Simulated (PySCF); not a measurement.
## C3H3F3O2: geometry relaxation

C3H3F3O2, computed with PBE0-D3(BJ)/def2-SVP geometry optimisation, gas phase (PySCF 2.14.0).

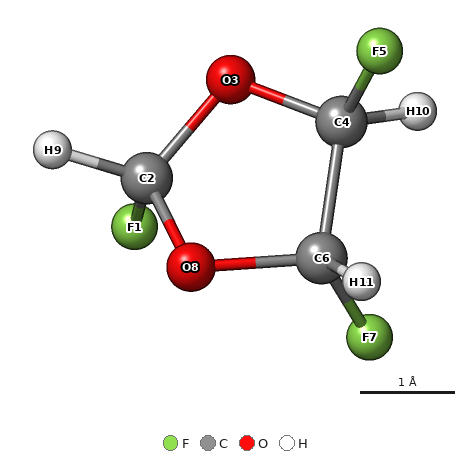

**Figure 1.** The structure as given in the input (ball-and-stick view, seen at a tilt; atoms are numbered from 1 in the order of the input). Bond lengths as drawn: C–C 1.54 Å, C–F 1.35 to 1.38 Å, C–H 1.10 to 1.11 Å and C–O 1.35 to 1.40 Å.

Input
```
{"job": {"xc": "PBE0", "basis": "def2-SVP", "d3": "d3bj", "grid": 1, "shake": 0.01, "kind": "geom"}, "charge": 0, "multiplicity": 1}
F      1.590910     0.393790    -1.456370
C      1.291290    -0.266570    -0.307280
O      0.242550    -1.139880    -0.561780
C     -0.886860    -0.561310    -0.111200
F     -1.486430    -1.384950     0.816450
C     -0.476080     0.766210     0.551070
F     -0.784140     1.808500    -0.254820
O      0.913180     0.621230     0.667650
H      2.216500    -0.775920     0.000260
H     -1.654280    -0.430920    -0.903260
H     -0.928550     0.943980     1.543610
```

The first line tells a small driver script what to run in PySCF; the rest is the geometry in Å.

Machine: 1 CPU thread, shared host.

Run as:
```bash
OMP_NUM_THREADS=1 python <driver script> task.json out
```

Log
```
step   0  E = -565.10150452  max force = 0.044931
step   1  E = -565.10493524  max force = 0.009160
step   2  E = -565.10578794  max force = 0.004776
step   3  E = -565.10594948  max force = 0.002324
step   4  E = -565.10603694  max force = 0.001773
step   5  E = -565.10608785  max force = 0.001850
step   6  E = -565.10611255  max force = 0.001548
step   7  E = -565.10612290  max force = 0.000391
optimisation converged
```

Trajectory as extended XYZ (Å, eV, eV/Å), 8 frames, from step=0 to step=7
```
11
Properties=species:S:1:pos:R:3:forces:R:3 step=0 energy=-15377.19518
F     1.5909    0.3938   -1.4564   -0.1662  -0.0202   0.0657
C     1.2913   -0.2666   -0.3073    1.0987  -0.0187  -0.4289
O     0.2425   -1.1399   -0.5618    1.1960   0.3673  -0.0469
C    -0.8869   -0.5613   -0.1112   -2.3104  -0.1620   0.6088
F    -1.4864   -1.3849    0.8165    0.3682   0.2894  -0.0452
C    -0.4761    0.7662    0.5511    0.4760  -0.0398   0.0276
F    -0.7841    1.8085   -0.2548   -0.0291  -0.0118  -0.0530
O     0.9132    0.6212    0.6676   -0.9554  -0.1488  -0.0952
H     2.2165   -0.7759    0.0003   -0.2036  -0.2588   0.0904
H    -1.6543   -0.4309   -0.9033    0.3795   0.1784   0.0341
H    -0.9285    0.9440    1.5436    0.1464  -0.1751  -0.1575
11
Properties=species:S:1:pos:R:3:forces:R:3 step=1 energy=-15377.28853
F     2.1157    0.6356   -0.4494    0.0776   0.0780  -0.1565
C     1.3090   -0.3889   -0.1397   -0.4710  -0.2406   0.2156
O     0.3249   -0.5251   -1.1166    0.0210   0.1763   0.3490
C    -0.9130   -0.1423   -0.5971    0.3759  -0.4522  -0.2018
F    -1.7138   -1.2343   -0.4613    0.1826   0.2630   0.0280
C    -0.5600    0.4545    0.7610   -0.1710  -0.1585   0.1280
F    -0.4501    1.8041    0.6268    0.0785  -0.1135   0.1166
O     0.6452   -0.1464    1.0503    0.1483   0.2856   0.0909
H     1.9176   -1.2952   -0.0083    0.0040  -0.0362  -0.2417
H    -1.3812    0.5801   -1.2680   -0.2547   0.1101  -0.1719
H    -1.2703    0.2164    1.5706    0.0090   0.0880  -0.1563
11
Properties=species:S:1:pos:R:3:forces:R:3 step=2 energy=-15377.31174
F     2.1217    0.6236   -0.4655    0.1228   0.1037   0.0491
C     1.3051   -0.3877   -0.1275   -0.1234  -0.1525  -0.0314
O     0.3336   -0.5159   -1.1066   -0.1936   0.1280   0.1347
C    -0.9042   -0.1404   -0.6018    0.2456  -0.1083  -0.1223
F    -1.6878   -1.2354   -0.4560   -0.0566  -0.0301   0.0393
C    -0.5639    0.4545    0.7653   -0.0498   0.0476   0.0043
F    -0.4576    1.8040    0.6508    0.0070   0.0014   0.0272
O     0.6513   -0.1241    1.0644    0.1123   0.0449  -0.1347
H     1.9070   -1.3031   -0.0312   -0.0072  -0.0054   0.0265
H    -1.3970    0.5702   -1.2825   -0.0146  -0.0160   0.0317
H    -1.2839    0.2129    1.5591   -0.0424  -0.0133  -0.0245
11
Properties=species:S:1:pos:R:3:forces:R:3 step=3 energy=-15377.31613
F     2.1430    0.6151   -0.4587    0.0048  -0.0038  -0.0112
C     1.3061   -0.3870   -0.1305   -0.0197  -0.0650   0.0371
O     0.3335   -0.5029   -1.1079   -0.0711   0.1033  -0.0272
C    -0.9023   -0.1411   -0.6025    0.1195   0.0340  -0.0378
F    -1.6785   -1.2405   -0.4480   -0.0434  -0.0697   0.0226
C    -0.5651    0.4578    0.7635    0.0006   0.0406  -0.0059
F    -0.4663    1.8081    0.6566   -0.0070  -0.0087  -0.0006
O     0.6563   -0.1130    1.0592    0.0077   0.0185  -0.0397
H     1.8953   -1.3108   -0.0352   -0.0008  -0.0004   0.0263
H    -1.4090    0.5643   -1.2795    0.0206  -0.0293   0.0223
H    -1.2887    0.2085    1.5514   -0.0111  -0.0194   0.0140
11
Properties=species:S:1:pos:R:3:forces:R:3 step=4 energy=-15377.31851
F     2.1634    0.5994   -0.4580   -0.0369  -0.0501  -0.0175
C     1.3052   -0.3875   -0.1327    0.0912   0.0194   0.0415
O     0.3348   -0.4827   -1.1136    0.0086   0.0563  -0.0696
C    -0.8987   -0.1392   -0.6029   -0.0318   0.0561   0.0190
F    -1.6626   -1.2490   -0.4424   -0.0167  -0.0412   0.0136
C    -0.5670    0.4628    0.7629    0.0037  -0.0033  -0.0132
F    -0.4807    1.8139    0.6619   -0.0022  -0.0162  -0.0094
O     0.6597   -0.0996    1.0545   -0.0271   0.0010   0.0147
H     1.8792   -1.3208   -0.0347   -0.0080  -0.0065   0.0182
H    -1.4193    0.5591   -1.2751    0.0086  -0.0134  -0.0098
H    -1.2897    0.2021    1.5486    0.0106  -0.0021   0.0125
11
Properties=species:S:1:pos:R:3:forces:R:3 step=5 energy=-15377.31990
F     2.1852    0.5819   -0.4582   -0.0583  -0.0626   0.0010
C     1.3059   -0.3866   -0.1340    0.0951   0.0497   0.0138
O     0.3367   -0.4584   -1.1195    0.0551   0.0128  -0.0845
C    -0.8976   -0.1360   -0.6035   -0.0838   0.0158   0.0587
F    -1.6458   -1.2586   -0.4380    0.0134   0.0065  -0.0031
C    -0.5692    0.4666    0.7622    0.0004  -0.0276   0.0023
F    -0.4948    1.8179    0.6652    0.0066   0.0033  -0.0116
O     0.6623   -0.0875    1.0508   -0.0324   0.0066   0.0354
H     1.8613   -1.3310   -0.0324   -0.0093  -0.0076   0.0000
H    -1.4318    0.5538   -1.2728    0.0022  -0.0066  -0.0175
H    -1.2879    0.1963    1.5488    0.0109   0.0097   0.0054
11
Properties=species:S:1:pos:R:3:forces:R:3 step=6 energy=-15377.32057
F     2.1977    0.5703   -0.4558   -0.0278  -0.0313   0.0078
C     1.3062   -0.3855   -0.1347    0.0557   0.0324  -0.0107
O     0.3389   -0.4400   -1.1250    0.0392  -0.0041  -0.0282
C    -0.8973   -0.1343   -0.6032   -0.0796  -0.0080   0.0307
F    -1.6325   -1.2663   -0.4360    0.0242   0.0250  -0.0031
C    -0.5709    0.4689    0.7623    0.0070  -0.0362  -0.0024
F    -0.5016    1.8202    0.6654    0.0087   0.0120  -0.0087
O     0.6626   -0.0811    1.0493   -0.0182   0.0011   0.0287
H     1.8479   -1.3379   -0.0329   -0.0059  -0.0056  -0.0033
H    -1.4406    0.5487   -1.2718   -0.0046   0.0013  -0.0091
H    -1.2861    0.1954    1.5510    0.0013   0.0133  -0.0016
11
Properties=species:S:1:pos:R:3:forces:R:3 step=7 energy=-15377.32085
F     2.2018    0.5669   -0.4521    0.0015  -0.0053   0.0055
C     1.3067   -0.3846   -0.1347   -0.0007   0.0062  -0.0173
O     0.3399   -0.4310   -1.1274    0.0161  -0.0056  -0.0014
C    -0.8985   -0.1338   -0.6028   -0.0201  -0.0145   0.0106
F    -1.6256   -1.2705   -0.4350    0.0112   0.0175  -0.0032
C    -0.5714    0.4691    0.7621    0.0047  -0.0187   0.0052
F    -0.5011    1.8205    0.6631    0.0085   0.0131  -0.0051
O     0.6618   -0.0810    1.0496   -0.0118  -0.0021   0.0106
H     1.8422   -1.3408   -0.0349   -0.0009  -0.0003  -0.0022
H    -1.4459    0.5460   -1.2714   -0.0050   0.0003  -0.0002
H    -1.2858    0.1977    1.5520   -0.0035   0.0095  -0.0024
```

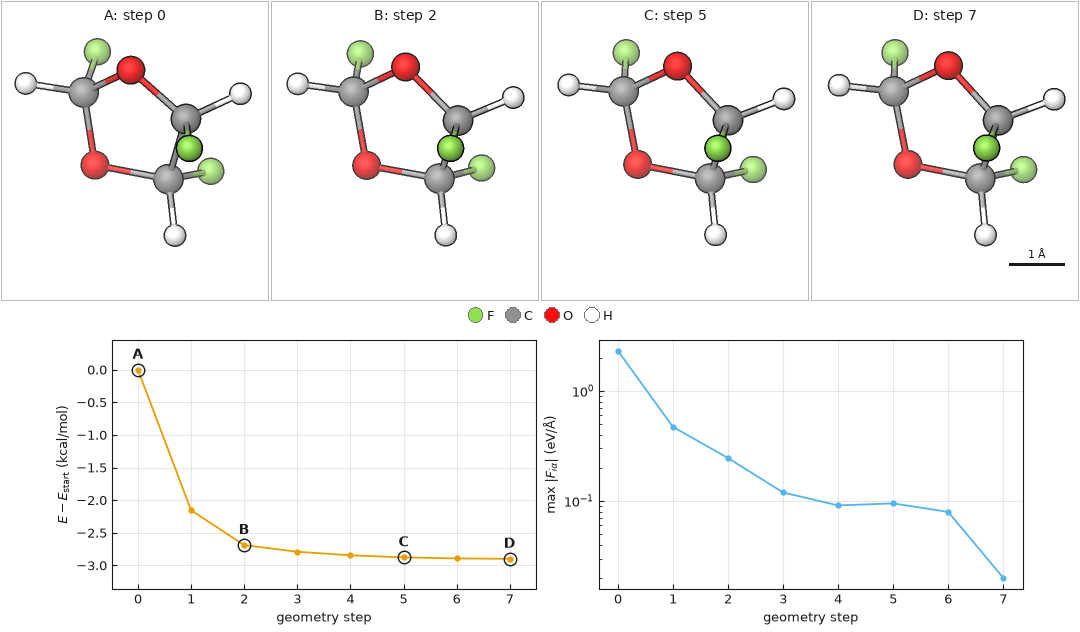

**Figure 2.** Frames of the relaxation (ball-and-stick view, seen at a tilt) above the curves, on which the letters mark them (steps are counted from 0).

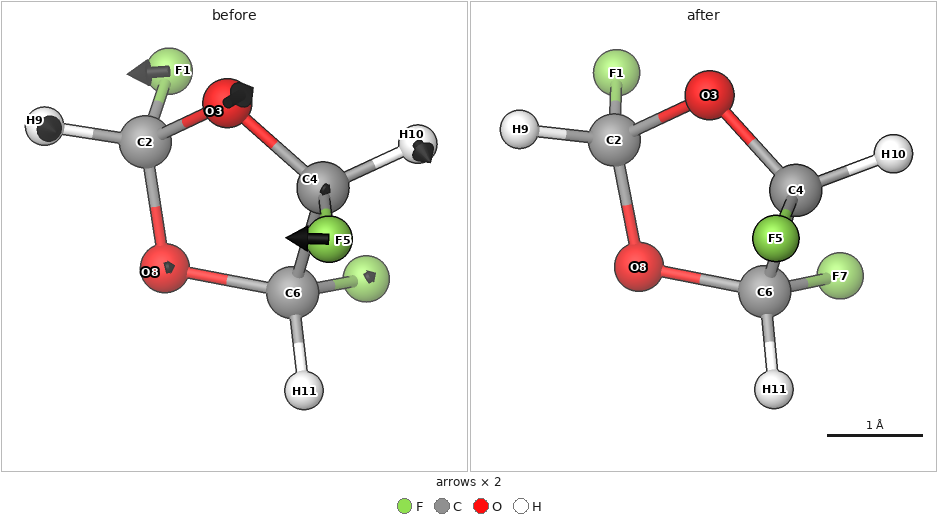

**Figure 3.** Before (left) and after (right) the relaxation, at one scale (ball-and-stick view, seen at a tilt). The black arrows give the displacements, magnified 2 times. After 7 geometry steps the energy has fallen by 2.90 kcal/mol. Largest force component: 2.3 eV/Å at the start, 0.02 eV/Å at the end. The atom that moves furthest after the best rigid fit is O3 (0.26 Å). By element the largest moves are O 0.26 Å, F 0.23 Å, H 0.20 Å, C 0.05 Å. Among the contacts that change: O3–C4 1.347 → 1.377 Å, C6–O8 1.402 → 1.381 Å, C4–F5 1.378 → 1.360 Å, F1–C2 1.359 → 1.344 Å. Among the angles that change: F5–C4–H10 104.5° → 109.0°, O3–C4–C6 106.9° → 103.5°, C2–O3–C4 107.6° → 110.3°. (Atoms are counted from 1 in the order of the input.)

Key numbers

```csv
quantity,value
outcome,converged
total energy,−565.106123 hartree
dipole moment,1.35 D
point group,C1
wall time,87 s
peak memory,0.54 GiB
```

Hardware: one thread of Arm Neoverse N1. The machine was shared with other jobs.
